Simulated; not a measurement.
## GeH3: geometry relaxation

The run: geometry relaxation of GeH3, multiplicity 2. Method and program: B3LYP/def2-SVP, UKS.

Figures and captions count atoms from 1; the log counts them from 0 in places.

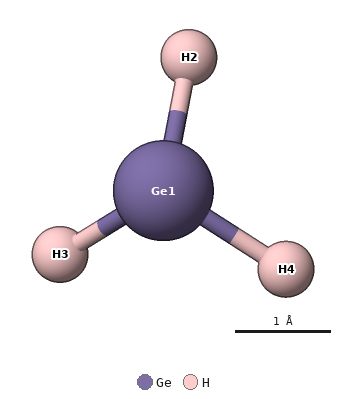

The starting structure (ball-and-stick view, seen at a tilt; atoms are numbered from 1 in the order of the input). Sticks mark near contacts.

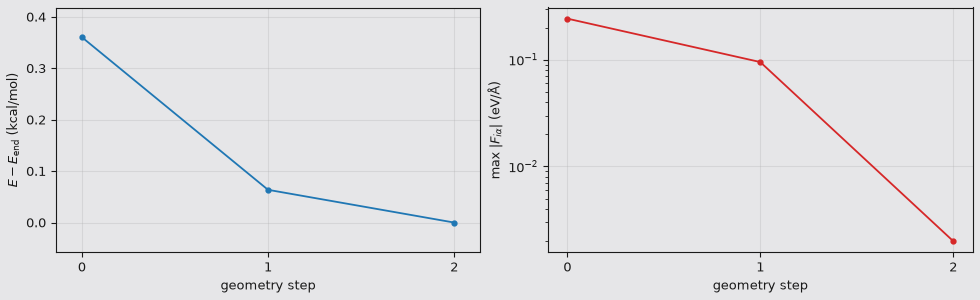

Progress of the relaxation, step by step (the first geometry is step 0 here and step 1 in the log).

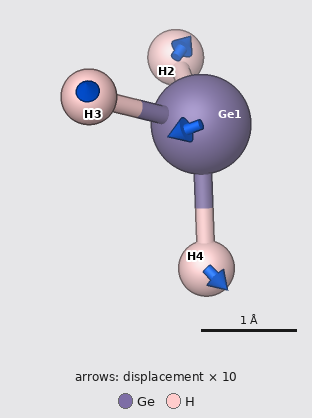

The starting structure with the displacements as blue arrows, magnified 10 times (ball-and-stick view, seen at a tilt). The two geometries are laid on each other by the best rigid fit. Ge1 moves most after the best rigid fit: 0.042 Å. Largest moves by element: Ge 0.042 Å, H 0.034 Å. Among the contacts that change: Ge1–H2 1.538 → 1.548 Å. Among the angles that change: H2–Ge1–H3 108.3° → 110.7°. The energy falls by 0.36 kcal/mol in 2 geometry steps. The largest force component goes from 0.24 to 0.002 eV/Å. (Atoms are counted from 1 in the order of the input.)

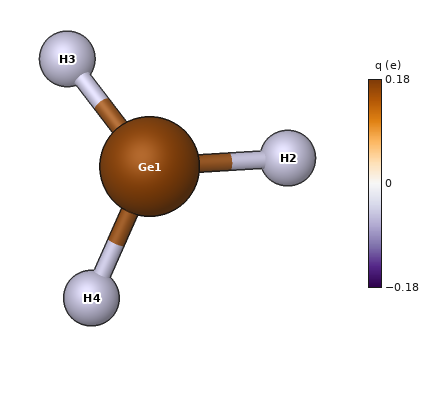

Mulliken charges, as the colour of each atom (ball-and-stick view, seen on its broad side; atoms are numbered from 1 in the order of the input). By element: Ge +0.17 and H −0.06 e.

The input that produced these results follows, with the program's output.

## Input
```yaml
basis:
  gaussian:
    orbitals: def2-SVP
crystal:
  periodic: [false, false, false]
  atoms:
    - symbol: Ge
      position_ang: [0.529700, -0.393800, 0.977400]
    - symbol: H
      position_ang: [0.619100, 0.733600, 2.019400]
    - symbol: H
      position_ang: [1.954300, -0.890500, 0.679100]
    - symbol: H
      position_ang: [-0.269300, -1.556200, 1.590100]
magnetization:
  spin_polarized: true
  initial_magnetization: 1
hamiltonian:
  xc: {name: B3LYP}
relax: {}
```

Launched with:
```bash
dft run molecule.yaml --threads 1 --pin off --max-ram 3480MiB --events-out events.jsonl --progress --plain --runs-dir runs
```

## The program's output
```
The last accepted step is kept in runs//last_step.txt (removed where the run ends without a failure and the disk answers)
Functional definition: B3LYP
  name "B3LYP"
  parameter a0 = 0.2
  parameter ax = 0.72
  parameter ac = 0.81
  exchange = (1 - a0 - ax)*slater_x + ax*b88_x + a0*exact_x
  correlation = (1 - ac)*vwn_rpa_c + ac*lyp_c
512 factors; integrals over basis functions are off by at most 1.3e-4 eV
mean field evaluation 1: about -56559.3489 eV, gradient 1.1e1 eV
mean field evaluation 2: about -56559.5753 eV, gradient 9.4e0 eV
mean field evaluation 4: about -56559.7542 eV, gradient 1.7e-1 eV
mean field evaluation 8: about -56559.7561 eV, gradient 5.3e-3 eV
mean field -56559.75612674 eV, -2078.5327000780 hartree, gradient 4.2e-5 eV, S^2 0.750964; 0 other end points of the search recorded, 0 dependent functions left out
the calculation of the forces begins
reference -56559.75631690 eV, -2078.5327070662 hartree; 18, 17 occupied and 29, 30 virtual orbitals, 512 factors
relax step   1: F+E_penalty+E_count = -56559.75612674 eV  Δ(F+E_penalty+E_count) = +0.000e0 eV  max|allowed force component| = 2.427e-1 eV/Å  Δτ_max = 0.0000 Å  (22 SCF iters, accepted)
these checks for a lower state are left out or cut short: starts, cluster_reference, orbital_swaps, neighbouring_geometries, increment
512 factors; integrals over basis functions are off by at most 1.2e-4 eV
mean field evaluation 16: about -56559.7690 eV, gradient 1.7e-5 eV
mean field -56559.76899737 eV, -2078.5331730650 hartree, gradient 2.2e-5 eV, S^2 0.751062; 0 other end points of the search recorded, 0 dependent functions left out
the calculation of the forces begins
reference -56559.76918844 eV, -2078.5331800865 hartree; 18, 17 occupied and 29, 30 virtual orbitals, 512 factors
relax step   2: F+E_penalty+E_count = -56559.76899737 eV  Δ(F+E_penalty+E_count) = -1.287e-2 eV  max|allowed force component| = 9.512e-2 eV/Å  Δτ_max = 0.0612 Å  (24 SCF iters, accepted)
these checks for a lower state are left out or cut short: starts, cluster_reference, orbital_swaps, neighbouring_geometries, increment
512 factors; integrals over basis functions are off by at most 1.2e-4 eV
mean field -56559.77175873 eV, -2078.5332745433 hartree, gradient 2.5e-5 eV, S^2 0.751021; 0 other end points of the search recorded, 0 dependent functions left out
the calculation of the forces begins
reference -56559.77194950 eV, -2078.5332815539 hartree; 18, 17 occupied and 29, 30 virtual orbitals, 512 factors
relax step   3: F+E_penalty+E_count = -56559.77175873 eV  Δ(F+E_penalty+E_count) = -2.761e-3 eV  max|allowed force component| = 1.999e-3 eV/Å  Δτ_max = 0.0189 Å  (24 SCF iters, accepted)
512 factors; integrals over basis functions are off by at most 1.2e-4 eV
mean field evaluation 32: about -56559.7718 eV, gradient 5.3e-3 eV
mean field -56559.77175873 eV, -2078.5332745433 hartree, gradient 2.5e-5 eV, S^2 0.751021; 1 other end points of the search recorded, 0 dependent functions left out
the calculation of the forces begins
reference -56559.77194950 eV, -2078.5332815539 hartree; 18, 17 occupied and 29, 30 virtual orbitals, 512 factors
Total energy: -56559.77194950 eV, -2078.5332815539 hartree
Atom 0 at     0.548347    -0.407653     1.012737 Å, force    -0.000268     0.000173    -0.000807 eV/Å
Atom 1 at     0.609744     0.765794     2.020086 Å, force     0.000352    -0.001999    -0.000591 eV/Å
Atom 2 at     1.973065    -0.892654     0.651496 Å, force    -0.001775     0.000428     0.001399 eV/Å
Atom 3 at    -0.297356    -1.572388     1.581681 Å, force     0.001691     0.001398    -0.000000 eV/Å
Dipole moment:    -0.003803     0.002830    -0.007207 e Å
```

## Trajectory as extended XYZ (Å, eV, eV/Å), 3 frames, from step=1 to step=3
```
4
Properties=species:S:1:pos:R:3:forces:R:3 step=1 energy=-56559.75613
Ge    0.5297   -0.3938    0.9774    0.0694  -0.0519   0.1290
H     0.6191    0.7336    2.0194   -0.0485   0.2427   0.0591
H     1.9543   -0.8905    0.6791    0.1806  -0.0379  -0.1724
H    -0.2693   -1.5562    1.5901   -0.2015  -0.1529  -0.0157
4
Properties=species:S:1:pos:R:3:forces:R:3 step=2 energy=-56559.76900
Ge    0.5567   -0.4138    1.0286   -0.0354   0.0263  -0.0675
H     0.6057    0.7786    2.0197    0.0217  -0.0951  -0.0165
H     1.9800   -0.8932    0.6400   -0.0668   0.0124   0.0722
H    -0.3087   -1.5784    1.5777    0.0805   0.0564   0.0119
4
Properties=species:S:1:pos:R:3:forces:R:3 step=3 energy=-56559.77176
Ge    0.5483   -0.4077    1.0127   -0.0003   0.0002  -0.0008
H     0.6097    0.7658    2.0201    0.0004  -0.0020  -0.0006
H     1.9731   -0.8927    0.6515   -0.0018   0.0004   0.0014
H    -0.2974   -1.5724    1.5817    0.0017   0.0014   0.0000
```

## Summary

| quantity | value |
| --- | --- |
| outcome | converged |
| total energy | −2078.533282 hartree |
| basis functions | 47 |
| largest force | 0.002 eV/Å |
| ⟨S²⟩ | 0.751 |
| SCF solution under orbital rotations | stable |
| dipole moment | 0.04 D |
| hardware | 1 thread of Arm Neoverse V1, 24 GiB of memory available, shared host |
| wall time | 6 s |
| peak memory | 0.11 GiB |
